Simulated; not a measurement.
**Zn$_{30}$CaSe$_{32}$: geometry relaxation (part 1 of 2)**

Zn$_{30}$CaSe$_{32}$ (defect cell, 63 atoms in the cell), computed with DFT, PBEsol, PAW, plane waves.

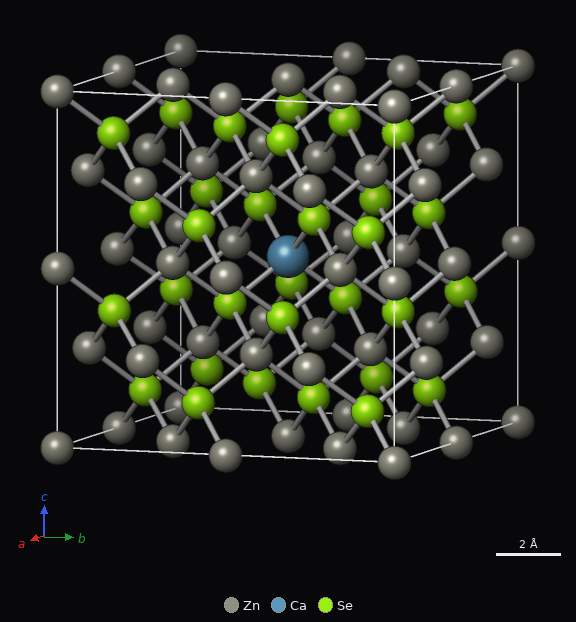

The input geometry (ball-and-stick view of the cell of the calculation, seen slightly off an axis). An atom can appear more than once, as a periodic image.

### Input
```yaml
crystal:
  lattice:
    - [11.266746, 0.000000, 0.000000]
    - [0.000000, 11.266746, 0.000000]
    - [0.000000, 0.000000, 11.266746]
  atoms:
    - { symbol: Zn, position: [0.999475, 0.000676, 0.998189] }
    - { symbol: Zn, position: [0.998771, 0.001574, 0.501567] }
    - { symbol: Zn, position: [0.999370, 0.499890, 0.997582] }
    - { symbol: Zn, position: [0.001229, 0.502201, 0.497757] }
    - { symbol: Zn, position: [0.498282, 0.000122, 0.997702] }
    - { symbol: Zn, position: [0.500816, 0.995491, 0.500084] }
    - { symbol: Zn, position: [0.498083, 0.501584, 0.995311] }
    - { symbol: Zn, position: [0.248737, 0.250203, 0.499285] }
    - { symbol: Zn, position: [0.246652, 0.751585, 0.999979] }
    - { symbol: Zn, position: [0.251167, 0.752553, 0.497171] }
    - { symbol: Zn, position: [0.749229, 0.252061, 0.999282] }
    - { symbol: Zn, position: [0.751658, 0.251741, 0.500265] }
    - { symbol: Zn, position: [0.748546, 0.746741, 0.999995] }
    - { symbol: Zn, position: [0.749859, 0.748009, 0.501156] }
    - { symbol: Zn, position: [0.249410, 0.000256, 0.251645] }
    - { symbol: Zn, position: [0.251187, 0.998978, 0.749910] }
    - { symbol: Zn, position: [0.247008, 0.500088, 0.253677] }
    - { symbol: Zn, position: [0.250951, 0.502704, 0.748666] }
    - { symbol: Zn, position: [0.751628, 0.004221, 0.251179] }
    - { symbol: Zn, position: [0.749104, 0.999076, 0.749183] }
    - { symbol: Zn, position: [0.750975, 0.499680, 0.253485] }
    - { symbol: Zn, position: [0.748748, 0.497757, 0.753276] }
    - { symbol: Zn, position: [0.997545, 0.252680, 0.252804] }
    - { symbol: Zn, position: [0.998927, 0.247884, 0.749076] }
    - { symbol: Zn, position: [0.005658, 0.749261, 0.251741] }
    - { symbol: Zn, position: [0.002202, 0.749711, 0.751190] }
    - { symbol: Zn, position: [0.500460, 0.249586, 0.248927] }
    - { symbol: Zn, position: [0.499699, 0.248041, 0.750609] }
    - { symbol: Zn, position: [0.503250, 0.747715, 0.250541] }
    - { symbol: Zn, position: [0.499567, 0.748412, 0.748785] }
    - { symbol: Ca, position: [0.499217, 0.501612, 0.499932] }
    - { symbol: Se, position: [0.126554, 0.124612, 0.125722] }
    - { symbol: Se, position: [0.125318, 0.122896, 0.625035] }
    - { symbol: Se, position: [0.124276, 0.626213, 0.124201] }
    - { symbol: Se, position: [0.122020, 0.622785, 0.622340] }
    - { symbol: Se, position: [0.626979, 0.124606, 0.124467] }
    - { symbol: Se, position: [0.624760, 0.126263, 0.623063] }
    - { symbol: Se, position: [0.624644, 0.623501, 0.123962] }
    - { symbol: Se, position: [0.623687, 0.624805, 0.623365] }
    - { symbol: Se, position: [0.376487, 0.371679, 0.125834] }
    - { symbol: Se, position: [0.376290, 0.373951, 0.625415] }
    - { symbol: Se, position: [0.376105, 0.875737, 0.125848] }
    - { symbol: Se, position: [0.377160, 0.874527, 0.624041] }
    - { symbol: Se, position: [0.874980, 0.372906, 0.126580] }
    - { symbol: Se, position: [0.872992, 0.374648, 0.623330] }
    - { symbol: Se, position: [0.877537, 0.876056, 0.124345] }
    - { symbol: Se, position: [0.873769, 0.877330, 0.625276] }
    - { symbol: Se, position: [0.373434, 0.123962, 0.378127] }
    - { symbol: Se, position: [0.373960, 0.122804, 0.873105] }
    - { symbol: Se, position: [0.375963, 0.626770, 0.375024] }
    - { symbol: Se, position: [0.375986, 0.624542, 0.873449] }
    - { symbol: Se, position: [0.875200, 0.124299, 0.374703] }
    - { symbol: Se, position: [0.877454, 0.122477, 0.872907] }
    - { symbol: Se, position: [0.872040, 0.622221, 0.375498] }
    - { symbol: Se, position: [0.875608, 0.622996, 0.874271] }
    - { symbol: Se, position: [0.124507, 0.374909, 0.377488] }
    - { symbol: Se, position: [0.127137, 0.376063, 0.872169] }
    - { symbol: Se, position: [0.124056, 0.876793, 0.375062] }
    - { symbol: Se, position: [0.125546, 0.875297, 0.872795] }
    - { symbol: Se, position: [0.622042, 0.374553, 0.378010] }
    - { symbol: Se, position: [0.622976, 0.374210, 0.874996] }
    - { symbol: Se, position: [0.624588, 0.874054, 0.374802] }
    - { symbol: Se, position: [0.621861, 0.872830, 0.875456] }
  symmetry: { detect: false }
kpoints:
  mp_grid: { grid: [1, 1, 1], shift: [0.25, 0.25, 0.25] }
hamiltonian:
  xc: pbesol
scf:
  occupations: { method: fermi_dirac, width: 0.01 }
relax:
  f_tol: 0.03
  max_steps: 80
  escape_saddle: false
  adjacent_minimum: "off"
output:
  forces: true
  eigenvalues: true
  populations: true
```

Machine: 1 × NVIDIA H100 80GB HBM3, 4 threads of AMD EPYC, 65 GiB of memory available, shared host.

Launch command:
```bash
dft run in.yaml --threads 4 --pin off --max-ram 61750MiB --runs-dir r --events-out ev --progress --plain --backend cuda --devices 0, --max-vram 37GiB
```

### Output
```
Pseudopotentials: kind: paw
Functional definition: PBEsol
  exchange = pbesol_x
  correlation = pbesol_c
Crystal: 63 atoms, lattice volume = 1430.196 Å³
Basis set: ecut = 420 eV, 28017 PW (Γ), exchange–correlation on 160×160×160 points (8 copies of the dense FFT grid, shifted against one another)
Bands: 530, of which v1, the nominal top of the filled ones, is band 441 counted from 1 (440 counted from 0)
Symmetry: 1 space group operations
k-points: 1
Non-local potential: Zn, projectors of the file, l = 0: 2, l = 1: 2, l = 2: 3, l = 3: 1
Non-local potential: Ca, projectors of the file, l = 0: 3, l = 1: 2, l = 2: 2
Non-local potential: Se, projectors of the file, l = 0: 2, l = 1: 2, l = 2: 3, l = 3: 1
PAW form: soft (Blöchl's): semilocal exchange-correlation on the pseudo side does not see the compensation charge
PAW frozen core: Zn, regenerated for the run's functional, and the local potential with it (the file was generated under x = pbe(κ = 0.804, μ = 0.2195149727645171), c = pbe(β = 0.06672455060314922))
PAW frozen core: Ca, regenerated for the run's functional, and the local potential with it (the file was generated under x = pbe(κ = 0.804, μ = 0.2195149727645171), c = pbe(β = 0.06672455060314922))
PAW frozen core: Se, regenerated for the run's functional, and the local potential with it (the file was generated under x = pbe(κ = 0.804, μ = 0.2195149727645171), c = pbe(β = 0.06672455060314922))
PAW one-centre angular grid: Zn, 590 points (default); XC on 64 Gauss nodes
PAW one-centre angular grid: Ca, 110 points (default); XC on 64 Gauss nodes
PAW one-centre angular grid: Se, 590 points (default); XC on 64 Gauss nodes
Initial density: superposition of atomic densities (neutral atoms: chi_scale 0, normalization atom), corrected by the library's trained network
Initial wavefunctions: pseudopotential atomic-orbital guess
Functional: x = pbesol(κ = 0.804, μ = 0.12345679012345678), c = pbesol(β = 0.046)
SCF iter   1: F=—  HF=-273834.798296 eV  |F-HF|=—  |Δ(HF+E_count)|=         —  Δρ=6.72e-3  dr2=1.93e0  ethr=1.77e-3  ⟨swp⟩=6.0  Hψ=2086  notcnv=0  defer=20
preconditioner: auto → LDOS  [metal: Δε(μ)=0.017 eV  Ē_g=10.988 eV  σ=0.010 eV  W_gap=0.41  n_scr=388 (ndim 8)  ℏωp=23.2 eV  f_vac=0.115  D(μ)=83.20/eV (n_scr^D=798)  β→1.0]
SCF iter   2: F=—  HF=-273834.735298 eV  |F-HF|=—  |Δ(HF+E_count)|=   6.30e-2  Δρ=6.81e-3  dr2=1.34e0  ethr=2.19e-4  ⟨swp⟩=2.0  Hψ=861  notcnv=0  defer=83
SCF iter   3: F=—  HF=-273834.641346 eV  |F-HF|=—  |Δ(HF+E_count)|=   9.40e-2  Δρ=4.63e-3  dr2=1.12e0  ethr=1.52e-4  ⟨swp⟩=3.0  Hψ=699  notcnv=0  defer=83
SCF iter   4: F=—  HF=-273834.602476 eV  |F-HF|=—  |Δ(HF+E_count)|=   3.89e-2  Δρ=4.01e-3  dr2=9.22e-1  ethr=1.26e-4  ⟨swp⟩=2.0  Hψ=451  notcnv=0  defer=83
SCF iter   5: F=—  HF=-273834.541931 eV  |F-HF|=—  |Δ(HF+E_count)|=   6.05e-2  Δρ=3.09e-3  dr2=4.73e-1  ethr=1.05e-4  ⟨swp⟩=2.0  Hψ=615  notcnv=0  defer=83
SCF iter   6: F=—  HF=-273834.518160 eV  |F-HF|=—  |Δ(HF+E_count)|=   2.38e-2  Δρ=2.22e-3  dr2=2.57e-1  ethr=5.36e-5  ⟨swp⟩=2.0  Hψ=571  notcnv=0  defer=83
SCF iter   7: F=—  HF=-273834.510348 eV  |F-HF|=—  |Δ(HF+E_count)|=   7.81e-3  Δρ=1.88e-3  dr2=1.99e-1  ethr=2.92e-5  ⟨swp⟩=2.0  Hψ=562  notcnv=0  defer=83
SCF iter   8: F=—  HF=-273834.495726 eV  |F-HF|=—  |Δ(HF+E_count)|=   1.46e-2  Δρ=1.35e-3  dr2=1.03e-1  ethr=2.26e-5  ⟨swp⟩=2.0  Hψ=573  notcnv=0  defer=83
SCF iter   9: F=—  HF=-273834.486921 eV  |F-HF|=—  |Δ(HF+E_count)|=   8.80e-3  Δρ=1.06e-3  dr2=5.37e-2  ethr=1.17e-5  ⟨swp⟩=2.0  Hψ=586  notcnv=0  defer=83
SCF iter  10: F=—  HF=-273834.482862 eV  |F-HF|=—  |Δ(HF+E_count)|=   4.06e-3  Δρ=6.18e-4  dr2=1.70e-2  ethr=6.09e-6  ⟨swp⟩=2.0  Hψ=653  notcnv=0  defer=83
SCF iter  11: F=—  HF=-273834.476078 eV  |F-HF|=—  |Δ(HF+E_count)|=   6.78e-3  Δρ=4.42e-4  dr2=7.35e-3  ethr=1.93e-6  ⟨swp⟩=2.0  Hψ=675  notcnv=0  defer=83
SCF iter  12: F=—  HF=-273834.475014 eV  |F-HF|=—  |Δ(HF+E_count)|=   1.06e-3  Δρ=2.83e-4  dr2=3.00e-3  ethr=8.33e-7  ⟨swp⟩=2.0  Hψ=660  notcnv=0  defer=83
SCF iter  13: F=—  HF=-273834.474695 eV  |F-HF|=—  |Δ(HF+E_count)|=   3.19e-4  Δρ=2.02e-4  dr2=1.21e-3  ethr=3.40e-7  ⟨swp⟩=2.0  Hψ=694  notcnv=0  defer=83
SCF iter  14: F=—  HF=-273834.474538 eV  |F-HF|=—  |Δ(HF+E_count)|=   1.57e-4  Δρ=1.34e-4  dr2=5.24e-4  ethr=1.37e-7  ⟨swp⟩=2.0  Hψ=694  notcnv=0  defer=83
SCF iter  15: F=—  HF=-273834.474460 eV  |F-HF|=—  |Δ(HF+E_count)|=   7.82e-5  Δρ=7.80e-5  dr2=2.18e-4  ethr=5.94e-8  ⟨swp⟩=2.0  Hψ=693  notcnv=0  defer=83
SCF iter  16: F=—  HF=-273834.474431 eV  |F-HF|=—  |Δ(HF+E_count)|=   2.90e-5  Δρ=4.80e-5  dr2=9.45e-5  ethr=2.47e-8  ⟨swp⟩=2.0  Hψ=663  notcnv=0  defer=83
SCF iter  17: F=—  HF=-273834.474427 eV  |F-HF|=—  |Δ(HF+E_count)|=   4.51e-6  Δρ=3.77e-5  dr2=5.72e-5  ethr=1.07e-8  ⟨swp⟩=2.0  Hψ=692  notcnv=0  defer=83
SCF iter  18: F=—  HF=-273834.474422 eV  |F-HF|=—  |Δ(HF+E_count)|=   4.43e-6  Δρ=3.00e-5  dr2=3.61e-5  ethr=6.48e-9  ⟨swp⟩=2.0  Hψ=567  notcnv=0  defer=83
SCF iter  19: F=-273834.474402 eV  HF=-273834.474418 eV  |F-HF|=1.60e-5  |Δ(HF+E_count)|=   4.18e-6  Δρ=2.04e-5  dr2=1.80e-5  ethr=2.55e-9  ⟨swp⟩=8.0  Hψ=2428  notcnv=0
SCF 1 converged in 19 iterations: F = -273834.474402 eV  dr2 = 1.80e-5
relax step   1: F+E_penalty+E_count = -273834.47440195 eV  Δ(F+E_penalty+E_count) = +0.000e0 eV  max|allowed force component| = 2.082e0 eV/Å  Δτ_max = 0.0000 Å  (19 SCF iters, dr2 threshold 2.25e-5 eV, accepted)
Initial density: handed on by an earlier stage of this run
Initial wavefunctions: those handed on with the density
preconditioner: auto → LDOS  [metal: Δε(μ)=0.004 eV  Ē_g=11.045 eV  σ=0.010 eV  W_gap=0.11  n_scr=388 (ndim 8)  ℏωp=23.2 eV  f_vac=0.103  D(μ)=98.79/eV (n_scr^D=1044)  β→1.0]
relax step   2: F+E_penalty+E_count = -273836.25717244 eV  Δ(F+E_penalty+E_count) = -1.783e0 eV  max|allowed force component| = 6.117e-1 eV/Å  Δτ_max = 0.1949 Å  (12 SCF iters, dr2 threshold 1.00e-4 eV, accepted)
preconditioner: auto → LDOS  [metal: Δε(μ)=0.005 eV  Ē_g=11.029 eV  σ=0.010 eV  W_gap=0.12  n_scr=388 (ndim 8)  ℏωp=23.2 eV  f_vac=0.100  D(μ)=98.59/eV (n_scr^D=1044)  β→1.0]
relax step   3: F+E_penalty+E_count = -273836.72481597 eV  Δ(F+E_penalty+E_count) = -4.676e-1 eV  max|allowed force component| = 1.129e-1 eV/Å  Δτ_max = 0.1934 Å  (13 SCF iters, dr2 threshold 2.34e-5 eV, accepted)
preconditioner: auto → LDOS  [metal: Δε(μ)=0.001 eV  Ē_g=11.006 eV  σ=0.010 eV  W_gap=0.03  n_scr=388 (ndim 8)  ℏωp=23.2 eV  f_vac=0.100  D(μ)=99.91/eV (n_scr^D=1044)  β→1.0]
SCF iter  17: F=-273836.739179 eV  HF=-273836.739179 eV  |F-HF|=4.76e-8  |Δ(HF+E_count)|=   1.04e-8  Δρ=1.16e-6  dr2=5.25e-8  ethr=1.13e-11  ⟨swp⟩=9.0  Hψ=1971  notcnv=0
SCF 4 converged in 17 iterations: F = -273836.739179 eV  dr2 = 5.25e-8
  greatest PAW one-centre occupation: 1.000 electrons in one spin orbital (limit 2), on the Se atom at site 56 (counted from 0), in its partial waves of l = 2
relax step   4: F+E_penalty+E_count = -273836.73917879 eV  Δ(F+E_penalty+E_count) = -1.436e-2 eV  max|allowed force component| = 3.363e-2 eV/Å  Δτ_max = 0.0182 Å  (17 SCF iters, accepted)
SCF iter   1: F=—  HF=-273836.741355 eV  |F-HF|=—  |Δ(HF+E_count)|=         —  Δρ=6.39e-4  dr2=4.45e-3  ethr=4.13e-6  ⟨swp⟩=4.0  Hψ=933  notcnv=0  defer=83
preconditioner: auto → LDOS  [metal: Δε(μ)=0.001 eV  Ē_g=11.002 eV  σ=0.010 eV  W_gap=0.03  n_scr=388 (ndim 8)  ℏωp=23.2 eV  f_vac=0.099  D(μ)=99.91/eV (n_scr^D=1044)  β→1.0]
SCF iter   2: F=—  HF=-273836.740829 eV  |F-HF|=—  |Δ(HF+E_count)|=   5.26e-4  Δρ=3.57e-4  dr2=2.82e-3  ethr=5.05e-7  ⟨swp⟩=2.0  Hψ=1057  notcnv=0  defer=83
SCF iter   3: F=—  HF=-273836.741171 eV  |F-HF|=—  |Δ(HF+E_count)|=   3.41e-4  Δρ=6.65e-5  dr2=2.15e-4  ethr=3.20e-7  ⟨swp⟩=2.0  Hψ=770  notcnv=0  defer=83
SCF iter   4: F=—  HF=-273836.739885 eV  |F-HF|=—  |Δ(HF+E_count)|=   1.29e-3  Δρ=5.86e-5  dr2=1.36e-4  ethr=2.44e-8  ⟨swp⟩=2.0  Hψ=726  notcnv=0  defer=83
SCF iter   5: F=—  HF=-273836.741485 eV  |F-HF|=—  |Δ(HF+E_count)|=   1.60e-3  Δρ=4.09e-5  dr2=9.18e-5  ethr=1.54e-8  ⟨swp⟩=2.0  Hψ=569  notcnv=0  defer=83
SCF iter   6: F=—  HF=-273836.741390 eV  |F-HF|=—  |Δ(HF+E_count)|=   9.48e-5  Δρ=2.97e-5  dr2=4.14e-5  ethr=1.04e-8  ⟨swp⟩=2.0  Hψ=728  notcnv=0  defer=83
SCF iter   7: F=—  HF=-273836.741386 eV  |F-HF|=—  |Δ(HF+E_count)|=   4.78e-6  Δρ=1.83e-5  dr2=1.25e-5  ethr=4.69e-9  ⟨swp⟩=2.0  Hψ=728  notcnv=0  defer=83
SCF iter   8: F=—  HF=-273836.741385 eV  |F-HF|=—  |Δ(HF+E_count)|=   7.43e-7  Δρ=1.38e-5  dr2=7.26e-6  ethr=1.41e-9  ⟨swp⟩=2.0  Hψ=694  notcnv=0  defer=83
SCF iter   9: F=—  HF=-273836.741384 eV  |F-HF|=—  |Δ(HF+E_count)|=   4.38e-7  Δρ=9.58e-6  dr2=4.33e-6  ethr=8.23e-10  ⟨swp⟩=2.0  Hψ=558  notcnv=0  defer=83
SCF iter  10: F=—  HF=-273836.741384 eV  |F-HF|=—  |Δ(HF+E_count)|=   3.32e-7  Δρ=7.01e-6  dr2=2.41e-6  ethr=4.91e-10  ⟨swp⟩=2.0  Hψ=728  notcnv=0  defer=83
SCF iter  11: F=—  HF=-273836.741384 eV  |F-HF|=—  |Δ(HF+E_count)|=   2.37e-7  Δρ=5.18e-6  dr2=1.30e-6  ethr=2.73e-10  ⟨swp⟩=2.0  Hψ=645  notcnv=0  defer=83
SCF iter  12: F=—  HF=-273836.741384 eV  |F-HF|=—  |Δ(HF+E_count)|=   1.12e-7  Δρ=3.85e-6  dr2=5.79e-7  ethr=1.47e-10  ⟨swp⟩=2.0  Hψ=485  notcnv=0  defer=83
SCF iter  13: F=—  HF=-273836.741384 eV  |F-HF|=—  |Δ(HF+E_count)|=   8.46e-8  Δρ=2.59e-6  dr2=2.21e-7  ethr=6.56e-11  ⟨swp⟩=2.0  Hψ=728  notcnv=0  defer=83
SCF iter  14: F=—  HF=-273836.741384 eV  |F-HF|=—  |Δ(HF+E_count)|=   2.53e-8  Δρ=1.55e-6  dr2=1.06e-7  ethr=1.13e-11  ⟨swp⟩=9.0  Hψ=2173  notcnv=0
SCF iter  15: F=-273836.741384 eV  HF=-273836.741384 eV  |F-HF|=6.42e-8  |Δ(HF+E_count)|=   1.76e-8  Δρ=1.22e-6  dr2=6.73e-8  ethr=1.13e-11  ⟨swp⟩=3.0  Hψ=1416  notcnv=0
SCF 5 converged in 15 iterations: F = -273836.741384 eV  dr2 = 6.73e-8
relax step   5: F+E_penalty+E_count = -273836.74138357 eV  Δ(F+E_penalty+E_count) = -2.205e-3 eV  max|allowed force component| = 1.271e-2 eV/Å  Δτ_max = 0.0125 Å  (15 SCF iters, accepted)
```

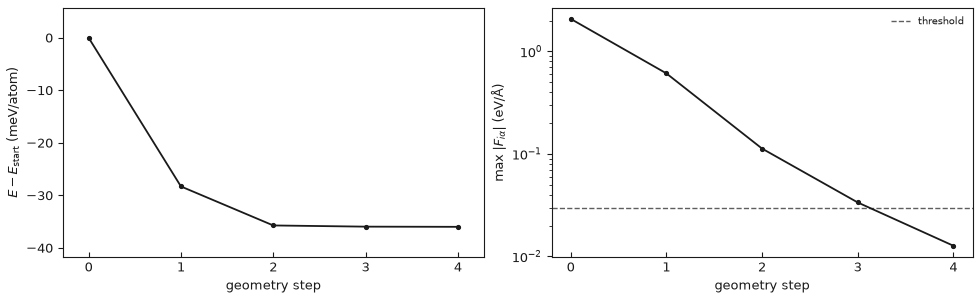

Progress of the relaxation, step by step (the first geometry is step 0 here and step 1 in the log).

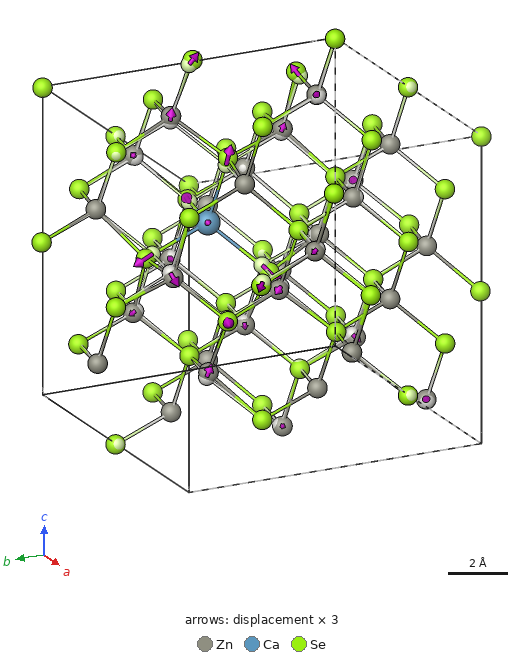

Start (faint) and end (solid) with the displacements as pink arrows, magnified 3 times (ball-and-stick view of the cell of the calculation (origin shifted), seen at an oblique angle). Over 4 geometry steps the energy falls by 36.0 meV per atom. Largest force component: 2.1 eV/Å at the start, 0.013 eV/Å at the end. The largest move is that of Se60, 0.35 Å. By element the largest moves are Se 0.35 Å, Zn 0.20 Å, Ca 0.08 Å. The lattice vectors keep their values. Distances before and after: Ca31–Se39 2.414 → 2.746 Å, Ca31–Se60 2.419 → 2.726 Å, Ca31–Se50 2.428 → 2.725 Å, Ca31–Se41 2.447 → 2.724 Å. Among the angles that change: Se40–Zn17–Se50 108.1° → 120.3°, Se38–Zn7–Se40 107.5° → 118.9°, Se40–Zn27–Se60 109.9° → 120.2°. (Atoms are counted from 1 in the order of the input.)

Run time: the PBEsol relaxation behind this (63 atoms in its input) took 22 s on one NVIDIA H100 GPU, with 4 threads of AMD EPYC 7R13. The machine was shared with other jobs. The program was a development build.
